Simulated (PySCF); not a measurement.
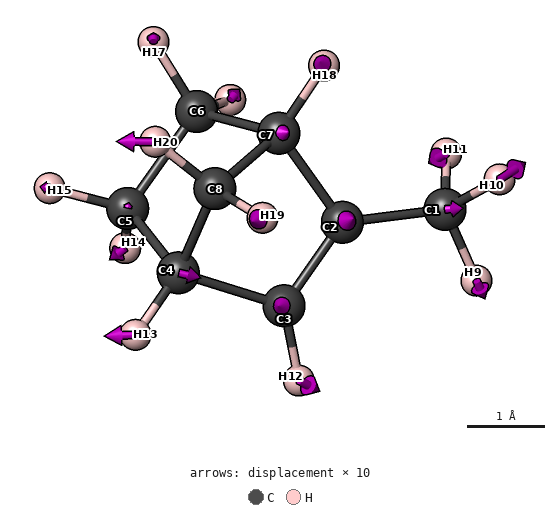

This is a relaxation of C8H12. The starting structure is drawn; purple arrows show the displacements, 10 times their true length. The two geometries are superimposed by the best rigid fit.

A ball-and-stick model, seen at a tilt.

The start comes from GFN2-xTB. Its atoms were then displaced at random by about 0.01 Å.

Level of theory: PBE0-D3(BJ)/def2-SVP geometry optimisation, gas phase in PySCF. 

### Atoms of which element are displaced furthest, and by how much?

Hydrogen: up to 0.059 Å, against 0.037 Å for carbon.

### What did the optimiser do to the structure, and how much energy did it gain?

After 5 geometry steps the energy has fallen by 4.81 kcal/mol. An H atom moves most after the best rigid fit: 0.059 Å. By element the largest moves are H 0.059 Å, C 0.037 Å. Near-neighbour distances that change, for instance: C–C 1.560 → 1.513 Å, C–H 1.053 → 1.093 Å, C–H 1.073 → 1.099 Å, C–C 1.532 → 1.555 Å. Among the angles between lasting bonds that change: C–C–H 117.7° → 114.3°, C–C–H 129.5° → 126.6°, C–C–H 113.5° → 116.3°.

Cost: the PBE0-D3(BJ)/def2-SVP geometry optimisation behind this (20 atoms in its input) took 80 s of wall time on one thread of Arm Neoverse V1, with a peak memory of 0.7 GiB. The host was shared, so the time is rough.
